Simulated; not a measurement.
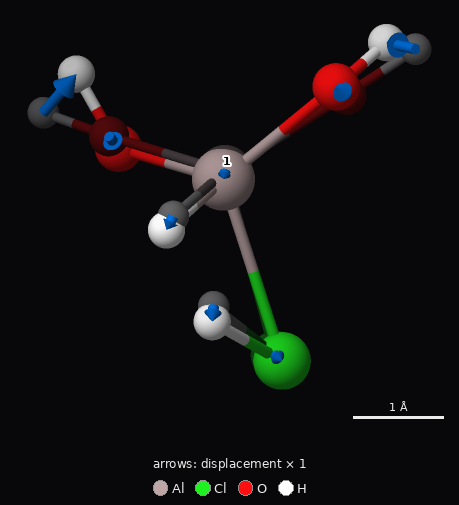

A constrained relaxation of AlH4O2Cl. The starting structure is drawn faded, the final one solid; blue arrows show the displacements, at their true length. The two geometries are superimposed by the best rigid fit.

The picture is a ball-and-stick view, seen at a tilt.

The reaction that was planned forms Al1–H6, Cl2–H5 and breaks Al1–Cl2, H5–H6 (atoms numbered from 1 in input order).

Level of theory: RKS PBE0-D4/def2-SVP. (held fixed: the distance between atoms 1 (Al) and 6 (H), the distance between atoms 2 (Cl) and 5 (H), the distance between atoms 1 (Al) and 2 (Cl), the distance between atoms 5 (H) and 6 (H), counting from 1; force threshold 0.04 eV/Å; at most 150 steps)

**Atoms of which element are displaced furthest, and by how much?**

Hydrogen: up to 0.62 Å, against 0.28 Å for oxygen.

**What did the optimiser do to the structure, and how much energy did it gain?**

The energy falls by 5.99 kcal/mol in 10 accepted moves (11 points after the start). The largest force component left free by the constraints goes from 0.55 to 0.014 eV/Å. The line search rejected the trial step at point 9 of the run, counted from 0. The largest moves after the best rigid fit, 0.62 Å, are those of H atoms. Largest moves by element: H 0.62 Å, O 0.28 Å, Cl 0.14 Å, Al 0.10 Å. Some distances before and after: Al–O 1.641 → 1.706 Å, H–O 0.943 → 0.958 Å. Bond angles that change, for instance: Al–O–H 177.7° → 124.2°, Al–O–H 178.3° → 125.2°, O–Al–H 106.8° → 113.4°. Cost: 28 s on 4 threads of Intel Xeon @ 2.50GHz (shared host).
